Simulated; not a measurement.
# Ge: what a guessed cell relaxes into, part 2 of 3

The task: take a trial cell of Ge to zero force and stress.

DFT PBE, scalar-relativistic, plane waves, PAW. The steps go on from the part before.

## Step 3: Coarse relaxation

Input file input.yaml:

```yaml
crystal:
  lattice:
    - [3.8775386, 2.23869795, 2.29876272]
    - [-3.8775386, 2.23869795, 2.29876272]
    - [0.0, -4.47739591, 2.29876272]
  atoms:
    - { symbol: Ge, position: [0.32954438, 0.32954438, 0.32954438] }
    - { symbol: Ge, position: [0.67045562, 0.67045562, 0.67045562] }
    - { symbol: Ge, position: [0.61217956, 0.38782044, 0.0] }
    - { symbol: Ge, position: [0.0, 0.61217956, 0.38782044] }
    - { symbol: Ge, position: [0.38782044, 0.0, 0.61217956] }
basis:
  ecutwfc: 420
kpoints:
  mp_grid: { grid: [6, 6, 6] }
hamiltonian:
  xc: pbe
scf:
  occupations: { method: gaussian, width: 0.1 }
  lower_state_search: "off"
output:
  forces: true
  stress: true
  eigenvalues: true
relax:
  adjacent_minimum: "off"
  f_tol: 0.04
  max_steps: 70
  cell: { stress_tol: 0.4 }
```

Started as:

```bash
dft run input.yaml --threads 1 --pin off --max-ram 2560MiB --backend cpu --events-out ev --progress --plain --runs-dir out
```

What it wrote:

```text
Warning: RAYON_NUM_THREADS=1 ignored (pool sized by the plan → 1); use --threads N
Engine: dft, aarch64-unknown-linux-gnu
Pseudopotentials: kind: paw
Pseudopotential: Ge, paw, valence charge 14, recommended cutoff 420 eV (normal), Ge.paw
Functional definition: PBE
  parameter kappa = 0.804
  parameter beta = 0.06672455060314922
  exchange = pbe_x(kappa = kappa, mu = beta*pi^2/3)
  correlation = pbe_c(beta = beta)
Crystal: 5 atoms, lattice volume = 119.728 Å³
Basis set: ecut = 420 eV, 2365 PW (Γ), exchange–correlation on 72×72×72 points (8 copies of the dense FFT grid, shifted against one another)
Bands: 42, of which v1, the nominal top of the filled ones, is band 35 counted from 1 (34 counted from 0)
Symmetry: 6 space group operations
Space group: R32 (ITA 155), of the structure as read, at distance tolerance 4.9e-5 Å
k-points: 32 of 216 (time reversal used)
Non-local potential: Ge, projectors of the file, l = 0: 2, l = 1: 2, l = 2: 3, l = 3: 1
PAW form: soft (Blöchl's): semilocal exchange-correlation on the pseudo side does not see the compensation charge
PAW one-centre angular grid: Ge, 590 points (default); XC on 64 Gauss nodes
Initial density: superposition of atomic densities (neutral atoms: chi_scale 0, normalization atom), corrected by the library's trained network
Initial wavefunctions: pseudopotential atomic-orbital guess
Functional: x = pbe(κ = 0.804, μ = 0.2195149727645171), c = pbe(β = 0.06672455060314922)
SCF iter   1: F=—  HF=-21471.699535 eV  |F-HF|=—  |Δ(HF+E_count)|=         —  Δρ=3.38e-3  dr2=1.74e-2  ethr=1.77e-3  ⟨swp⟩=6.2  Hψ=4987  notcnv=0
preconditioner: auto → LDOS  [metal: Δε(μ)=0.038 eV  Ē_g=22.351 eV  σ=0.100 eV  W_gap=0.20  n_scr=24 (ndim 8)  ℏωp=28.4 eV  f_vac=0.157  D(μ)=1.72/eV (n_scr^D=6)  β→1.0]
SCF iter   2: F=—  HF=-21471.696057 eV  |F-HF|=—  |Δ(HF+E_count)|=   3.48e-3  Δρ=1.52e-3  dr2=2.82e-3  ethr=2.49e-5  ⟨swp⟩=3.0  Hψ=2823  notcnv=0  defer=13
SCF iter   3: F=—  HF=-21471.694897 eV  |F-HF|=—  |Δ(HF+E_count)|=   1.16e-3  Δρ=4.61e-4  dr2=1.90e-4  ethr=4.03e-6  ⟨swp⟩=2.0  Hψ=2398  notcnv=0  defer=13
SCF iter   4: F=—  HF=-21471.694693 eV  |F-HF|=—  |Δ(HF+E_count)|=   2.04e-4  Δρ=8.74e-5  dr2=8.86e-6  ethr=2.72e-7  ⟨swp⟩=2.0  Hψ=2397  notcnv=0  defer=13
SCF iter   5: F=—  HF=-21471.694635 eV  |F-HF|=—  |Δ(HF+E_count)|=   5.86e-5  Δρ=2.76e-5  dr2=9.09e-7  ethr=1.27e-8  ⟨swp⟩=3.0  Hψ=2451  notcnv=0  defer=13
SCF iter   6: F=-21471.694635 eV  HF=-21471.694635 eV  |F-HF|=2.34e-9  |Δ(HF+E_count)|=   2.92e-7  Δρ=6.67e-6  dr2=3.70e-8  ethr=1.43e-10  ⟨swp⟩=9.6  Hψ=6131  notcnv=0
SCF 1 converged in 6 iterations: F = -21471.694635 eV  dr2 = 3.70e-8
relax step   1: F+E_penalty+E_count = -21471.69463495 eV  Δ(F+E_penalty+E_count) = +0.000e0 eV  max|allowed force component| = 1.493e0 eV/Å  Δτ_max = 0.0000 Å  P = +12.077 GPa  Ω = 119.728 Å³  (6 SCF iters, dr2 threshold 1.00e-7 eV, accepted)
Crystal: 5 atoms, lattice volume = 136.948 Å³
Basis set: ecut = 420 eV, 2691 PW (Γ), exchange–correlation on 72×72×72 points (8 copies of the dense FFT grid, shifted against one another)
Initial density: handed on by an earlier stage of this run
Initial wavefunctions: those handed on with the density
iter 1 solved again at ethr=8.82e-5 eV; its pass at ethr=3.10e-3 eV (dr2=6.17e-2 eV) is discarded
SCF iter   1: F=—  HF=-21472.501468 eV  |F-HF|=—  |Δ(HF+E_count)|=         —  Δρ=5.54e-3  dr2=6.22e-2  ethr=8.82e-5  ⟨swp⟩=1.4  Hψ=6291  notcnv=0
preconditioner: auto → LDOS  [metal: Δε(μ)=0.081 eV  Ē_g=21.889 eV  σ=0.100 eV  W_gap=0.43  n_scr=24 (ndim 8)  ℏωp=26.5 eV  f_vac=0.208  D(μ)=2.80/eV (n_scr^D=12)  β→1.0]
SCF iter   2: F=—  HF=-21472.494852 eV  |F-HF|=—  |Δ(HF+E_count)|=   6.62e-3  Δρ=2.46e-3  dr2=1.04e-2  ethr=8.82e-5  ⟨swp⟩=2.0  Hψ=2208  notcnv=0
SCF iter   3: F=—  HF=-21472.494776 eV  |F-HF|=—  |Δ(HF+E_count)|=   7.61e-5  Δρ=8.29e-4  dr2=2.05e-3  ethr=1.49e-5  ⟨swp⟩=2.0  Hψ=2060  notcnv=0
SCF iter   4: F=—  HF=-21472.494493 eV  |F-HF|=—  |Δ(HF+E_count)|=   2.83e-4  Δρ=3.25e-4  dr2=2.73e-4  ethr=2.93e-6  ⟨swp⟩=2.0  Hψ=2464  notcnv=0
SCF iter   5: F=—  HF=-21472.494444 eV  |F-HF|=—  |Δ(HF+E_count)|=   4.93e-5  Δρ=1.26e-4  dr2=1.82e-5  ethr=3.89e-7  ⟨swp⟩=2.0  Hψ=2465  notcnv=0
SCF iter   6: F=—  HF=-21472.494436 eV  |F-HF|=—  |Δ(HF+E_count)|=   7.78e-6  Δρ=2.25e-5  dr2=9.45e-7  ethr=2.60e-8  ⟨swp⟩=2.0  Hψ=2466  notcnv=0
SCF iter   7: F=-21472.494436 eV  HF=-21472.494436 eV  |F-HF|=6.26e-8  |Δ(HF+E_count)|=   5.66e-7  Δρ=7.44e-6  dr2=7.20e-8  ethr=7.14e-10  ⟨swp⟩=5.7  Hψ=4985  notcnv=0
SCF 2 converged in 7 iterations: F = -21472.494436 eV  dr2 = 7.20e-8
relax step   2: F+E_penalty+E_count = -21472.49443643 eV  Δ(F+E_penalty+E_count) = -7.998e-1 eV  max|allowed force component| = 2.488e-1 eV/Å  Δτ_max = 0.0707 Å  P = +2.511 GPa  Ω = 136.948 Å³  energy of the carried Pulay correction = -2.864e-3 eV  (7 SCF iters, dr2 threshold 5.00e-7 eV, accepted)
Crystal: 5 atoms, lattice volume = 140.153 Å³
Basis set: ecut = 420 eV, 2683 PW (Γ), exchange–correlation on 72×72×72 points (8 copies of the dense FFT grid, shifted against one another)
iter 1 solved again at ethr=7.25e-5 eV; its pass at ethr=3.10e-3 eV (dr2=5.08e-2 eV) is discarded
SCF iter   1: F=—  HF=-21472.688308 eV  |F-HF|=—  |Δ(HF+E_count)|=         —  Δρ=7.77e-3  dr2=5.09e-2  ethr=7.25e-5  ⟨swp⟩=1.0  Hψ=7549  notcnv=0
preconditioner: auto → LDOS  [metal: Δε(μ)=0.088 eV  Ē_g=21.816 eV  σ=0.100 eV  W_gap=0.40  n_scr=24 (ndim 8)  ℏωp=26.2 eV  f_vac=0.190  D(μ)=1.89/eV (n_scr^D=12)  β→1.0]
SCF iter   2: F=—  HF=-21472.683987 eV  |F-HF|=—  |Δ(HF+E_count)|=   4.32e-3  Δρ=2.78e-3  dr2=1.25e-2  ethr=7.25e-5  ⟨swp⟩=2.0  Hψ=2689  notcnv=0
SCF iter   3: F=—  HF=-21472.680174 eV  |F-HF|=—  |Δ(HF+E_count)|=   3.81e-3  Δρ=5.43e-4  dr2=6.20e-4  ethr=1.79e-5  ⟨swp⟩=2.0  Hψ=2476  notcnv=0
SCF iter   4: F=—  HF=-21472.679982 eV  |F-HF|=—  |Δ(HF+E_count)|=   1.93e-4  Δρ=1.54e-4  dr2=3.25e-5  ethr=8.86e-7  ⟨swp⟩=2.0  Hψ=2468  notcnv=0
SCF iter   5: F=—  HF=-21472.680024 eV  |F-HF|=—  |Δ(HF+E_count)|=   4.23e-5  Δρ=4.69e-5  dr2=3.01e-6  ethr=4.65e-8  ⟨swp⟩=2.0  Hψ=2468  notcnv=0
SCF iter   6: F=-21472.680025 eV  HF=-21472.680025 eV  |F-HF|=1.39e-7  |Δ(HF+E_count)|=   9.58e-7  Δρ=1.41e-5  dr2=3.90e-7  ethr=7.14e-10  ⟨swp⟩=6.0  Hψ=5780  notcnv=0
SCF 3 converged in 6 iterations: F = -21472.680025 eV  dr2 = 3.90e-7
relax step   3: F+E_penalty+E_count = -21472.68002518 eV  Δ(F+E_penalty+E_count) = -1.856e-1 eV  max|allowed force component| = 1.554e-2 eV/Å  Δτ_max = 0.1693 Å  P = +0.158 GPa  Ω = 140.153 Å³  energy of the carried Pulay correction = -3.355e-3 eV  (6 SCF iters, dr2 threshold 5.00e-7 eV, accepted)
[... from here on, the SCF cycles and remarks between the steps are left out ...]
relax step   4: F+E_penalty+E_count = -21472.71397627 eV  Δ(F+E_penalty+E_count) = -3.395e-2 eV  max|allowed force component| = 2.977e-1 eV/Å  Δτ_max = 0.1043 Å  P = -1.129 GPa  Ω = 139.483 Å³  energy of the carried Pulay correction = -3.253e-3 eV  (6 SCF iters, dr2 threshold 5.00e-7 eV, accepted)
relax step   5: F+E_penalty+E_count = -21472.77835363 eV  Δ(F+E_penalty+E_count) = -6.438e-2 eV  max|allowed force component| = 3.395e-1 eV/Å  Δτ_max = 0.0717 Å  P = -1.148 GPa  Ω = 135.321 Å³  energy of the carried Pulay correction = -2.609e-3 eV  (6 SCF iters, dr2 threshold 5.00e-7 eV, accepted)
relax step   6: F+E_penalty+E_count = -21472.84294860 eV  Δ(F+E_penalty+E_count) = -6.459e-2 eV  max|allowed force component| = 4.338e-1 eV/Å  Δτ_max = 0.0735 Å  P = -1.311 GPa  Ω = 131.741 Å³  energy of the carried Pulay correction = -2.039e-3 eV  (6 SCF iters, dr2 threshold 5.00e-7 eV, accepted)
relax step   7: F+E_penalty+E_count = -21472.93367978 eV  Δ(F+E_penalty+E_count) = -9.073e-2 eV  max|allowed force component| = 5.680e-1 eV/Å  Δτ_max = 0.1085 Å  P = -1.470 GPa  Ω = 126.600 Å³  energy of the carried Pulay correction = -1.191e-3 eV  (6 SCF iters, dr2 threshold 5.00e-7 eV, accepted)
relax step   8: F+E_penalty+E_count = -21473.08027591 eV  Δ(F+E_penalty+E_count) = -1.466e-1 eV  max|allowed force component| = 2.104e-1 eV/Å  Δτ_max = 0.1931 Å  P = +0.610 GPa  Ω = 117.341 Å³  energy of the carried Pulay correction = +4.298e-4 eV  (6 SCF iters, dr2 threshold 5.00e-7 eV, accepted)
relax step   9: F+E_penalty+E_count = -21473.15409714 eV  Δ(F+E_penalty+E_count) = -7.382e-2 eV  max|allowed force component| = 1.131e0 eV/Å  Δτ_max = 0.0881 Å  P = +1.839 GPa  Ω = 118.149 Å³  energy of the carried Pulay correction = +2.834e-4 eV  (7 SCF iters, dr2 threshold 5.00e-7 eV, accepted)
relax step  10: F+E_penalty+E_count = -21473.55988370 eV  Δ(F+E_penalty+E_count) = -4.058e-1 eV  max|allowed force component| = 7.113e-1 eV/Å  Δτ_max = 0.1835 Å  P = +0.462 GPa  Ω = 119.920 Å³  energy of the carried Pulay correction = -3.415e-5 eV  (6 SCF iters, dr2 threshold 5.00e-7 eV, accepted)
relax step  11: F+E_penalty+E_count = -21473.42229841 eV  Δ(F+E_penalty+E_count) = +1.376e-1 eV  max|allowed force component| = 2.082e0 eV/Å  Δτ_max = 0.1940 Å  P = -0.086 GPa  Ω = 121.206 Å³  energy of the carried Pulay correction = -2.617e-4 eV  (6 SCF iters, dr2 threshold 5.00e-7 eV, rejected (line search))
relax step  12: F+E_penalty+E_count = -21473.62889788 eV  Δ(F+E_penalty+E_count) = -6.901e-2 eV  max|allowed force component| = 1.539e-1 eV/Å  Δτ_max = 0.0970 Å  P = -0.129 GPa  Ω = 119.446 Å³  energy of the carried Pulay correction = +5.040e-5 eV  (10 SCF iters, accepted)
relax step  13: F+E_penalty+E_count = -21473.63111326 eV  Δ(F+E_penalty+E_count) = -2.215e-3 eV  max|allowed force component| = 2.278e-2 eV/Å  Δτ_max = 0.0161 Å  P = -0.105 GPa  Ω = 119.381 Å³  energy of the carried Pulay correction = +6.195e-5 eV  (6 SCF iters, dr2 threshold 5.00e-7 eV, accepted)
Initial wavefunctions: pseudopotential atomic-orbital guess (no wavefunctions were taken with the density)
iter 1 solved again at ethr=7.14e-7 eV; its pass at ethr=3.10e-3 eV (dr2=5.00e-4 eV) is discarded
SCF iter   1: F=—  HF=-21473.557080 eV  |F-HF|=—  |Δ(HF+E_count)|=         —  Δρ=2.10e-3  dr2=3.13e-4  ethr=7.14e-7  ⟨swp⟩=2.1  Hψ=7601  notcnv=0
preconditioner: auto → Kerker (q_TF=auto, 2.496 Å⁻¹)  [metal: Δε(μ)=0.087 eV  Ē_g=22.034 eV  σ=0.100 eV  W_gap=0.42  n_scr=24 (ndim 8)  ℏωp=28.4 eV  f_vac=0.072  D(μ)=1.16/eV (n_scr^D=0)]
SCF iter   2: F=—  HF=-21473.612179 eV  |F-HF|=—  |Δ(HF+E_count)|=   5.51e-2  Δρ=1.06e-3  dr2=3.32e-5  ethr=4.47e-7  ⟨swp⟩=2.0  Hψ=1675  notcnv=0
SCF iter   3: F=—  HF=-21473.631078 eV  |F-HF|=—  |Δ(HF+E_count)|=   1.89e-2  Δρ=2.78e-4  dr2=8.65e-6  ethr=4.74e-8  ⟨swp⟩=3.8  Hψ=2750  notcnv=0
SCF iter   4: F=—  HF=-21473.632319 eV  |F-HF|=—  |Δ(HF+E_count)|=   1.24e-3  Δρ=7.82e-5  dr2=4.60e-6  ethr=1.24e-8  ⟨swp⟩=2.0  Hψ=2461  notcnv=0
SCF iter   5: F=—  HF=-21473.632395 eV  |F-HF|=—  |Δ(HF+E_count)|=   7.65e-5  Δρ=2.09e-5  dr2=1.44e-6  ethr=6.57e-9  ⟨swp⟩=3.0  Hψ=2475  notcnv=0
SCF iter   6: F=—  HF=-21473.632396 eV  |F-HF|=—  |Δ(HF+E_count)|=   1.25e-6  Δρ=5.02e-6  dr2=6.50e-8  ethr=2.05e-9  ⟨swp⟩=2.0  Hψ=1664  notcnv=0
SCF iter   7: F=—  HF=-21473.632397 eV  |F-HF|=—  |Δ(HF+E_count)|=   1.00e-7  Δρ=3.00e-6  dr2=2.48e-8  ethr=9.28e-11  ⟨swp⟩=3.0  Hψ=2252  notcnv=0
SCF iter   8: F=—  HF=-21473.632397 eV  |F-HF|=—  |Δ(HF+E_count)|=   2.58e-9  Δρ=1.70e-6  dr2=7.48e-9  ethr=3.54e-11  ⟨swp⟩=2.5  Hψ=2412  notcnv=0
SCF iter   9: F=-21473.632397 eV  HF=-21473.632397 eV  |F-HF|=3.27e-11  |Δ(HF+E_count)|=   2.06e-9  Δρ=4.44e-7  dr2=4.80e-10  ethr=4.57e-12  ⟨swp⟩=4.0  Hψ=4037  notcnv=0
SCF 14 converged in 9 iterations: F = -21473.632397 eV  dr2 = 4.80e-10
relax step  14: F+E_penalty+E_count = -21473.63239655 eV  Δ(F+E_penalty+E_count) = -1.283e-3 eV  max|allowed force component| = 2.311e-2 eV/Å  Δτ_max = 0.0000 Å  P = -0.071 GPa  Ω = 119.381 Å³  stress off target by 8.01e-2 GPa  SCF on the basis re-selected at this cell (its energy is not comparable with the rows above)  (9 SCF iters)
basis re-selected at this cell: Δ(F+E_penalty+E_count) = -1.283e-3 eV, ΔP = +0.033 GPa vs the last step (what re-selecting the basis moved, of the pressure what is left beyond the Pulay correction that the steps carried, after the strain that the cell walked since its last selection, with what the two solves' SCF thresholds leave and, on support functions, any second-order correction that the steps lacked; it is no measure of the basis error at this ecutwfc). This SCF's stress stands 8.01e-2 GPa from its target on what of the cell is left free (relax.cell.stress_tol is 4.00e-1 GPa) and its largest allowed force component is 2.31e-2 eV/Å (relax.f_tol is 4.00e-2 eV/Å): within both
SCF converged after 9 iterations
Free energy (F): -21473.632397 eV
Harris-Foulkes:  -21473.632397 eV  (|F-HF|=3.27e-11)
Internal energy: -21473.626605 eV  (E = F + TS)
E sigma→0 (E₀):  -21473.629501 eV
Entropy (-TS):   -0.005792 eV (-1.158 meV/atom)
Fermi energy:    7.750949 eV
--- Per-component energies (eV) ---
  E_band       = -790.094497
  E_kinetic    = 552.177756
  E_local      = -12528.042761  (includes V_loc(G=0)·N_el)
  E_nonlocal   = 2086.271187
  E_hartree    = 5486.348195
  E_xc         = -375.819025
  E_vxc        = -320.091620  (∫ρ·V_xc dr)
  E_paw        = -10093.064501  (= ΣΔE_a)
  E_vpaw       = -1553.105284  (= ΣTr[D̂ρ^β])
  E_aug_tail   = 0.001441  (compensation charges beyond the density's cutoff)
  E_ewald      = -6601.498896
  E_smearing   = -0.005792  (= −TS)
  E_closure    = -0.000000  (closes the sum)
  Σ components = -21473.632397   (vs F -21473.632397, Δ=0.00e0)
--- Forces (eV/Å), atoms counted from 1 ---
  atom   1  Ge    -0.00000000     0.00000000    -0.00891706
  atom   2  Ge    -0.00000000    -0.00000000     0.00891706
  atom   3  Ge     0.02311008     0.00000000    -0.00000000
  atom   4  Ge    -0.01155504     0.02001391     0.00000000
  atom   5  Ge    -0.01155504    -0.02001391    -0.00000000
  max |Σ_I F_I| component: 1.11e-16 eV/Å
--- Stress (GPa, compression-positive) ---
       -0.080119       0.000000      -0.000000
        0.000000      -0.080119      -0.000000
       -0.000000      -0.000000      -0.053666
  P = ⅓ Tr σ = -0.0713 GPa (-0.713 kbar)
--- Band table (eV; the first three rows and the last of 32) ---
  k-point 0: bands = ["-17.0209", "-16.9947", "-16.9947", "-16.9459", "-16.9459", "-16.9182", "-16.9182", "-16.8866", "-16.8866", "-16.8284", "-16.8284", "-16.8153", "-16.7981", "-16.7775", "-16.7345", "-16.7345", "-16.7275", "-16.7275", "-16.7273", "-16.6755", "-16.6755", "-16.6747", "-16.6333", "-16.6090", "-16.6090", "-4.5084", "0.2637", "0.5999", "0.5999", "1.0796", "4.6205", "4.6205", "5.0785", "5.3381", "5.3381", "8.7949", "8.9236", "8.9236", "12.4216", "12.4779", "12.4779", "13.0662"]
  k-point 1: bands = ["-17.0165", "-16.9953", "-16.9915", "-16.9489", "-16.9445", "-16.9214", "-16.9192", "-16.8941", "-16.8754", "-16.8360", "-16.8333", "-16.8200", "-16.7886", "-16.7715", "-16.7439", "-16.7339", "-16.7328", "-16.7260", "-16.7130", "-16.6838", "-16.6779", "-16.6688", "-16.6298", "-16.6120", "-16.6091", "-4.3392", "-0.6878", "0.0637", "1.3657", "1.4092", "4.4797", "4.6820", "5.1228", "5.5486", "6.1964", "8.3618", "9.1397", "9.7326", "11.1951", "11.4991", "11.9719", "12.1350"]
  k-point 2: bands = ["-17.0077", "-16.9950", "-16.9831", "-16.9544", "-16.9454", "-16.9279", "-16.9225", "-16.8906", "-16.8723", "-16.8524", "-16.8393", "-16.8129", "-16.7883", "-16.7615", "-16.7563", "-16.7347", "-16.7295", "-16.7178", "-16.7048", "-16.6900", "-16.6825", "-16.6661", "-16.6235", "-16.6166", "-16.6116", "-3.8377", "-1.9295", "-0.2964", "1.5634", "1.7388", "4.5526", "5.0758", "5.7118", "6.2691", "6.9870", "7.9359", "9.0471", "9.6296", "10.3985", "10.7726", "11.1885", "11.9750"]
  k-point 31: bands = ["-17.0077", "-16.9991", "-16.9991", "-16.9430", "-16.9430", "-16.9187", "-16.9187", "-16.8869", "-16.8869", "-16.8460", "-16.8179", "-16.8010", "-16.8010", "-16.7714", "-16.7418", "-16.7339", "-16.7339", "-16.7170", "-16.7170", "-16.7018", "-16.6769", "-16.6769", "-16.6303", "-16.6085", "-16.6085", "-2.1826", "-1.8074", "-1.8074", "-0.7937", "3.3456", "3.3456", "3.8704", "4.8088", "7.8599", "7.8599", "8.6290", "10.8909", "10.8909", "11.5222", "12.0237", "12.6030", "13.8312"]
--- Relaxed structure (13 steps of the walk, 12 accepted, 1 SCFs on fresh bases) ---
  F+E_penalty+E_count = -21473.63239655 eV   max|allowed force component| = 2.311e-2 eV/Å   (the final SCF, on the basis selected at the relaxed cell)
  cell:  # Å, volume = 119.3812 Å³
    - [4.097035786919477, 2.3654247129689505, 2.053080457206138]
    - [-4.097035786919477, 2.3654247129689505, 2.053080457206138]
    - [-5.925412573734547e-34, -4.730849430403522, 2.0530804520611423]
  atoms:
    - { symbol: Ge, position: [0.20540596770969258, 0.20540596770969258, 0.20540596770969263] }
    - { symbol: Ge, position: [0.7945940322903075, 0.7945940322903075, 0.7945940322903076] }
    - { symbol: Ge, position: [0.5637760738812535, 0.43622392611874655, 5.551115123125783e-17] }
    - { symbol: Ge, position: [5.551115123125783e-17, 0.5637760738812536, 0.4362239261187465] }
    - { symbol: Ge, position: [0.43622392611874655, 5.551115123125783e-17, 0.5637760738812535] }
```

Run time: 3.7 min. Hardware: 1 thread of Arm Neoverse V2, shared host; peak memory 0.4 GiB.

Step by step:

```
step  energy from step 1 (eV/cell)  largest force component (eV/Å)  pressure (GPa)  volume (Å³)
   1                        0.0000                          1.4927           12.08       119.73
   2                       -0.7998                          0.2488            2.51       136.95
   3                       -0.9854                          0.0155            0.16       140.15
   4                       -1.0193                          0.2977           -1.13       139.48
   5                       -1.0837                          0.3395           -1.15       135.32
   6                       -1.1483                          0.4338           -1.31       131.74
   7                       -1.2390                          0.5680           -1.47       126.60
   8                       -1.3856                          0.2104            0.61       117.34
   9                       -1.4595                          1.1312            1.84       118.15
  10                       -1.8652                          0.7113            0.46       119.92
  11                       -1.7277                          2.0816           -0.09       121.21
  12                       -1.9343                          0.1539           -0.13       119.45
  13                       -1.9365                          0.0228           -0.10       119.38
  14                       -1.9378                          0.0231           -0.07       119.38
```

Step 1 is the start. Step 14 repeats the geometry before it on a plane-wave basis chosen anew for that cell, so its energy need not be comparable with the rows above. Step 11 was tried and not accepted.

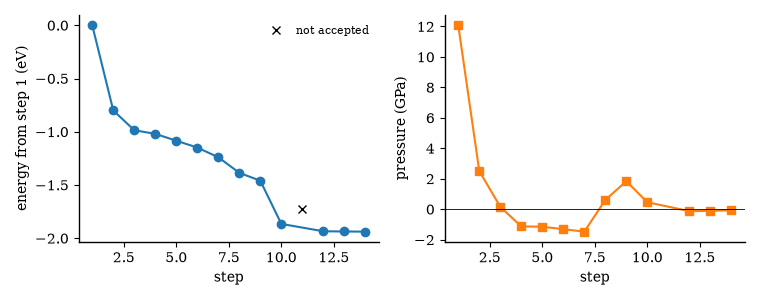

Energy and pressure along the relaxation.

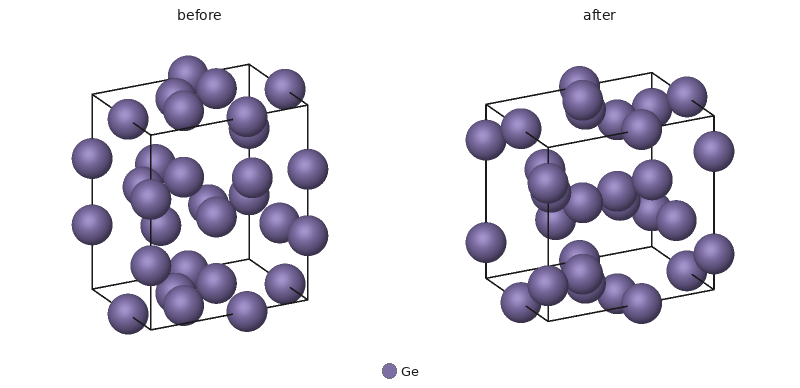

The structure before (left) and after (right) the relaxation, drawn at the same scale.

Lengths and angles in the start's conventional setting:

|  | before | after | change |
| --- | --- | --- | --- |
| a (Å) | 7.755 | 8.194 | +5.7 % |
| b (Å) | 7.755 | 8.194 | +5.7 % |
| c (Å) | 6.896 | 6.159 | -10.7 % |
| volume (Å³/atom) | 23.95 | 23.88 | -0.3 % |
| shortest distance (Å) | 2.351 | 2.519 | +7.2 % |
| space group (0.01 Å) | R32 | R32 | same |

Forces and stress were held to the start's 6 operations: a distortion of lower symmetry was not tested.

(Continued in part 3 of 3.)
